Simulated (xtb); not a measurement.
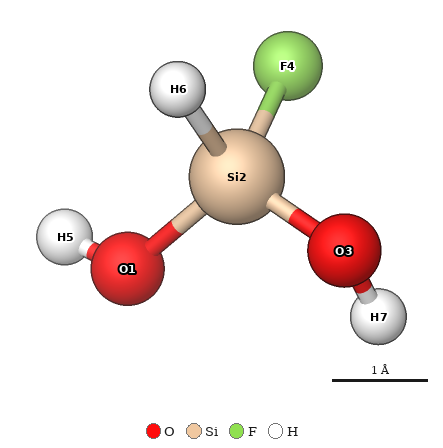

Fig. 1: The structure as given in the input (ball-and-stick view, seen at a tilt; atoms are numbered from 1 in the order of the input). Bond lengths as drawn: F–Si 1.74 Å, H–O 0.88 to 0.98 Å, H–Si 1.58 Å and O–Si 1.51 to 1.71 Å.

## SiH₃O₂F: geometry relaxation (part 1 of 3)

- system: SiH₃O₂F, SMILES O[SiH](O)F
- method: GFN2-xTB (xtb 6.7.1)

The program's output
```
* xtb version 6.7.1
   ID    Z sym.   atoms
    1    8 o      1, 3
    2   14 si     2
    3    9 f      4
    4    1 h      5-7

           -------------------------------------------------
          |                Calculation Setup                |
           -------------------------------------------------

          program call               : xtb --gfn2 -I xcontrol --chrg 0 --opt normal -P 1 -- coord
          coordinate file            : coord
          omp threads                :                     1

           -------------------------------------------------
          |                 G F N 2 - x T B                 |
           -------------------------------------------------

      * Hamiltonian:
        H0-scaling (s, p, d)           1.850000    2.230000    2.230000
        zeta-weighting                 0.500000
      * Dispersion:
        s8                             2.700000
        a1                             0.520000
        a2                             5.000000
        s9                             5.000000
      * Repulsion:
        kExp                           1.500000    1.000000
        rExp                           1.000000
      * Coulomb:
        alpha                          2.000000
        third order                    shell-resolved
        anisotropic                    true
        a3                             3.000000
        a5                             4.000000
        cn-shift                       1.200000
        cn-exp                         4.000000
        max-rad                        5.000000

          ...................................................
          :                      SETUP                      :
          :.................................................:
          :  # basis functions                  25          :
          :  # atomic orbitals                  24          :
          :  # shells                           12          :
          :  # electrons                        26          :
          :  max. iterations                   250          :
          :  Hamiltonian                  GFN2-xTB          :
          :  restarted?                      false          :
          :  GBSA solvation                  false          :
          :  PC potential                    false          :
          :  electronic temp.          300.0000000     K    :
          :  accuracy                    1.0000000          :
          :  -> integral cutoff          0.2500000E+02      :
          :  -> integral neglect         0.1000000E-07      :
          :  -> SCF convergence          0.1000000E-05 Eh   :
          :  -> wf. convergence          0.1000000E-03 e    :
          :  Broyden damping             0.4000000          :
          :  net charge                          0          :
          :  unpaired electrons                  0          :
          ...................................................

 iter      E             dE          RMSdq      gap      omega  full diag
   1    -16.3083260 -0.163083E+02  0.756E+00    9.32       0.0  T
   2    -16.3491810 -0.408549E-01  0.410E+00    8.32       1.0  T
   3    -16.3520763 -0.289533E-02  0.196E+00    8.34       1.0  T
   4    -16.3539808 -0.190448E-02  0.875E-01    8.04       1.0  T
   5    -16.3534086  0.572207E-03  0.570E-01    8.32       1.0  T
   6    -16.3548955 -0.148692E-02  0.134E-01    8.20       1.0  T
   7    -16.3549364 -0.409330E-04  0.150E-02    8.18       2.5  T
   8    -16.3549367 -0.254931E-06  0.808E-03    8.18       4.7  T
   9    -16.3549367  0.276322E-08  0.403E-03    8.18       9.4  T
  10    -16.3549367 -0.600026E-07  0.205E-03    8.18      18.4  T
  11    -16.3549367 -0.177993E-07  0.776E-04    8.18      48.7  T
  12    -16.3549367 -0.306951E-08  0.107E-04    8.18     354.6  T

   *** convergence criteria satisfied after 12 iterations ***

         #    Occupation            Energy/Eh            Energy/eV
      -------------------------------------------------------------
         1        2.0000           -0.8338796             -22.6910
       ...           ...                  ...                  ...
         7        2.0000           -0.5200009             -14.1499
         8        2.0000           -0.5173740             -14.0785
         9        2.0000           -0.4875628             -13.2673
        10        2.0000           -0.4838389             -13.1659
        11        2.0000           -0.4722478             -12.8505
        12        2.0000           -0.4672426             -12.7143
        13        2.0000           -0.4408678             -11.9966 (HOMO)
        14                         -0.1402126              -3.8154 (LUMO)
        15                         -0.1237444              -3.3673
        16                         -0.1213532              -3.3022
        17                          0.0262976               0.7156
        18                          0.0468417               1.2746
       ...                                ...                  ...
        24                          1.0460682              28.4650
      -------------------------------------------------------------
                  HL-Gap            0.3006551 Eh            8.1812 eV
             Fermi-level           -0.2905402 Eh           -7.9060 eV

 SCC (total)                   0 d,  0 h,  0 min,  0.009 sec
 SCC setup                      ...        0 min,  0.000 sec (  1.505%)
 Dispersion                     ...        0 min,  0.000 sec (  0.582%)
 classical contributions        ...        0 min,  0.000 sec (  0.258%)
 integral evaluation            ...        0 min,  0.001 sec ( 13.614%)
 iterations                     ...        0 min,  0.005 sec ( 52.735%)
 molecular gradient             ...        0 min,  0.003 sec ( 28.464%)
 printout                       ...        0 min,  0.000 sec (  2.522%)

         :::::::::::::::::::::::::::::::::::::::::::::::::::::
         ::                     SUMMARY                     ::
         :::::::::::::::::::::::::::::::::::::::::::::::::::::
         :: total energy             -16.258623605215 Eh    ::
         :: gradient norm              0.231022140896 Eh/a0 ::
         :: HOMO-LUMO gap              8.181242747809 eV    ::
         ::.................................................::
         :: SCC energy               -16.354935839182 Eh    ::
         :: -> isotropic ES            0.078168759662 Eh    ::
         :: -> anisotropic ES          0.000570805653 Eh    ::
         :: -> anisotropic XC         -0.001275737098 Eh    ::
         :: -> dispersion             -0.002935035989 Eh    ::
         :: repulsion energy           0.096312233967 Eh    ::
         :: add. restraining           0.000000000000 Eh    ::
         :: total charge              -0.000000000000 e     ::
         :::::::::::::::::::::::::::::::::::::::::::::::::::::

      -----------------------------------------------------------
     |                   =====================                   |
     |                        A N C O P T                        |
     |                   =====================                   |
     |               Approximate Normal Coordinate               |
     |                Rational Function Optimizer                |
      -----------------------------------------------------------
      -----------------------------------------------------------
     |                   =====================                   |
     |                        A N C O P T                        |
     |                   =====================                   |
     |               Approximate Normal Coordinate               |
     |                Rational Function Optimizer                |
      -----------------------------------------------------------

          ...................................................
          :                      SETUP                      :
          :.................................................:
          :   optimization level            normal          :
          :   max. optcycles                   200          :
          :   ANC micro-cycles                  20          :
          :   degrees of freedom                15          :
          :.................................................:
          :   RF solver                   davidson          :
          :   write xtbopt.log                true          :
          :   linear?                        false          :
          :   energy convergence         0.5000000E-05 Eh   :
          :   grad. convergence          0.1000000E-02 Eh/α :
          :   maxmium RF displ.          1.0000000          :
          :   Hlow (freq-cutoff)         0.1000000E-01      :
          :   Hmax (freq-cutoff)         5.0000000          :
          :   S6 in model hess.         20.0000000          :
          ...................................................

generating ANC from exact Hessian ...
Using Lindh-Hessian (2007)
 Shifting diagonal of input Hessian by    5.2157979703683979E-003
 Lowest  eigenvalues of input Hessian
    0.000000    0.000000    0.000000    0.000000    0.000000    0.000000
    0.010000    0.032003    0.035909    0.051769    0.061953    0.087831
    0.165320    0.227461    0.349379    0.457782    0.938258    1.244844
 Highest eigenvalues
    0.457782    0.938258    1.244844    1.431022    1.812169    2.161397

........................................................................
.............................. CYCLE    1 ..............................
........................................................................

 iter      E             dE          RMSdq      gap      omega  full diag
   1    -16.3549367 -0.163549E+02  0.734E-05    8.18       0.0  T
   2    -16.3549367 -0.224070E-10  0.270E-05    8.18    1401.3  T
   3    -16.3549367 -0.711609E-11  0.990E-06    8.18    3819.7  T
     SCC iter.                  ...        0 min,  0.002 sec
     gradient                   ...        0 min,  0.002 sec
 * total energy  :   -16.2586236 Eh     change       -0.4651923E-10 Eh
   gradient norm :     0.2310221 Eh/α   predicted     0.0000000E+00 (-100.00%)
   displ. norm   :     0.2095964 α      lambda       -0.3392001E-01
   maximum displ.:     0.1151911 α      in ANC's #10, #15, #7, ...

........................................................................
.............................. CYCLE    2 ..............................
........................................................................

 iter      E             dE          RMSdq      gap      omega  full diag
   1    -16.3620514 -0.163621E+02  0.668E-01    8.26       0.0  T
   2    -16.3624769 -0.425452E-03  0.432E-01    8.29       1.0  T
   3    -16.3625046 -0.277002E-04  0.310E-01    8.31       1.0  T
   4    -16.3624989  0.570764E-05  0.879E-02    8.31       1.0  T
   5    -16.3625128 -0.139685E-04  0.343E-02    8.32       1.1  T
   6    -16.3625131 -0.247111E-06  0.831E-03    8.32       4.5  T
   7    -16.3625131 -0.446935E-07  0.203E-03    8.32      18.6  T
   8    -16.3625131 -0.230814E-08  0.409E-04    8.32      92.5  T
   9    -16.3625131 -0.145956E-09  0.246E-04    8.32     153.8  T
     SCC iter.                  ...        0 min,  0.003 sec
     gradient                   ...        0 min,  0.002 sec
 * total energy  :   -16.2818613 Eh     change       -0.2323766E-01 Eh
   gradient norm :     0.0931543 Eh/α   predicted    -0.1770507E-01 ( -23.81%)
   displ. norm   :     0.1797995 α      lambda       -0.1141444E-01
   maximum displ.:     0.1142995 α      in ANC's #10, #15, #1, ...

........................................................................
.............................. CYCLE    3 ..............................
........................................................................

 iter      E             dE          RMSdq      gap      omega  full diag
   1    -16.3742451 -0.163742E+02  0.525E-01    8.48       0.0  T
   2    -16.3746036 -0.358544E-03  0.296E-01    8.50       1.0  T
   3    -16.3746234 -0.197571E-04  0.228E-01    8.51       1.0  T
   4    -16.3746203  0.311890E-05  0.663E-02    8.51       1.0  T
   5    -16.3746282 -0.798086E-05  0.253E-02    8.52       1.5  T
   6    -16.3746284 -0.116624E-06  0.847E-03    8.52       4.5  T
   7    -16.3746284 -0.138832E-07  0.987E-04    8.52      38.3  T
   8    -16.3746284 -0.683418E-09  0.286E-04    8.52     132.3  T
     SCC iter.                  ...        0 min,  0.003 sec
     gradient                   ...        0 min,  0.002 sec
 * total energy  :   -16.2882143 Eh     change       -0.6352989E-02 Eh
   gradient norm :     0.0423140 Eh/α   predicted    -0.5891723E-02 (  -7.26%)
   displ. norm   :     0.1055915 α      lambda       -0.3190999E-02
   maximum displ.:     0.0569252 α      in ANC's #7, #6, #11, ...

........................................................................
.............................. CYCLE    4 ..............................
........................................................................

 iter      E             dE          RMSdq      gap      omega  full diag
   1    -16.3745539 -0.163746E+02  0.549E-01    8.60       0.0  T
   2    -16.3746709 -0.117094E-03  0.348E-01    8.60       1.0  T
   3    -16.3746809 -0.991860E-05  0.200E-01    8.60       1.0  T
   4    -16.3746813 -0.471572E-06  0.258E-02    8.60       1.5  T
   5    -16.3746815 -0.180818E-06  0.112E-02    8.60       3.4  T
   6    -16.3746818 -0.302293E-06  0.572E-03    8.60       6.6  T
   7    -16.3746818 -0.208275E-07  0.665E-04    8.60      56.9  T
   8    -16.3746818 -0.326736E-09  0.199E-04    8.60     189.6  T
     SCC iter.                  ...        0 min,  0.002 sec
     gradient                   ...        0 min,  0.002 sec
 * total energy  :   -16.2897886 Eh     change       -0.1574306E-02 Eh
   gradient norm :     0.0201581 Eh/α   predicted    -0.1613290E-02 (   2.48%)
   displ. norm   :     0.0586526 α      lambda       -0.3667816E-03
   maximum displ.:     0.0449691 α      in ANC's #1, #5, #6, ...

........................................................................
.............................. CYCLE    5 ..............................
........................................................................

 iter      E             dE          RMSdq      gap      omega  full diag
   1    -16.3767704 -0.163768E+02  0.123E-01    8.67       0.0  T
   2    -16.3767749 -0.450305E-05  0.638E-02    8.66       1.0  T
   3    -16.3767755 -0.532883E-06  0.280E-02    8.66       1.3  T
   4    -16.3767755 -0.244021E-07  0.460E-03    8.66       8.2  T
   5    -16.3767755  0.152961E-08  0.146E-03    8.66      25.8  T
   6    -16.3767755 -0.114101E-07  0.755E-04    8.66      50.1  T
   7    -16.3767755 -0.197289E-09  0.120E-04    8.66     313.7  T
     SCC iter.                  ...        0 min,  0.002 sec
     gradient                   ...        0 min,  0.002 sec
 * total energy  :   -16.2900438 Eh     change       -0.2552385E-03 Eh
   gradient norm :     0.0109177 Eh/α   predicted    -0.1840230E-03 ( -27.90%)
   displ. norm   :     0.0458635 α      lambda       -0.1937184E-03
   maximum displ.:     0.0249047 α      in ANC's #6, #1, #5, ...

........................................................................
.............................. CYCLE    6 ..............................
........................................................................

 iter      E             dE          RMSdq      gap      omega  full diag
   1    -16.3783365 -0.163783E+02  0.106E-01    8.70       0.0  T
   2    -16.3783416 -0.511112E-05  0.660E-02    8.69       1.0  T
   3    -16.3783420 -0.429298E-06  0.399E-02    8.69       1.0  T
   4    -16.3783420 -0.796458E-08  0.548E-03    8.69       6.9  T
   5    -16.3783421 -0.307523E-07  0.326E-03    8.69      11.6  T
   6    -16.3783421 -0.115410E-07  0.115E-03    8.69      32.9  T
   7    -16.3783421 -0.150813E-09  0.177E-04    8.69     213.0  T
   8    -16.3783421 -0.176179E-10  0.392E-05    8.69     963.7  T
     SCC iter.                  ...        0 min,  0.004 sec
     gradient                   ...        0 min,  0.002 sec
 * total energy  :   -16.2901508 Eh     change       -0.1070133E-03 Eh
   gradient norm :     0.0042141 Eh/α   predicted    -0.9706204E-04 (  -9.30%)
   displ. norm   :     0.0156668 α      lambda       -0.2131195E-04
   maximum displ.:     0.0131607 α      in ANC's #1, #7, #5, ...

........................................................................
.............................. CYCLE    7 ..............................
........................................................................

 iter      E             dE          RMSdq      gap      omega  full diag
   1    -16.3786542 -0.163787E+02  0.212E-02    8.69       0.0  T
   2    -16.3786544 -0.201407E-06  0.144E-02    8.69       2.6  T
   3    -16.3786544 -0.172751E-07  0.862E-03    8.69       4.4  T
   4    -16.3786544  0.135573E-07  0.217E-03    8.69      17.4  T
   5    -16.3786544 -0.220361E-07  0.696E-04    8.69      54.3  T
   6    -16.3786544 -0.168818E-09  0.111E-04    8.69     341.3  T
     SCC iter.                  ...        0 min,  0.002 sec
     gradient                   ...        0 min,  0.002 sec
 * total energy  :   -16.2901678 Eh     change       -0.1702753E-04 Eh
   gradient norm :     0.0028277 Eh/α   predicted    -0.1065894E-04 ( -37.40%)
   displ. norm   :     0.0280445 α      lambda       -0.2999426E-04
   maximum displ.:     0.0209657 α      in ANC's #1, #7, #5, ...

........................................................................
.............................. CYCLE    8 ..............................
........................................................................
```

Time and hardware: the xtb run behind this (7 atoms in its input) needed 0.17 s of wall time on one thread of Intel Xeon at 2.5 GHz (Skylake/Cascade Lake). Command: `xtb --gfn2 -I xcontrol --chrg 0 --opt normal -P 1 -- coord > out.txt 2> xtb.err`. The host was shared with other jobs.
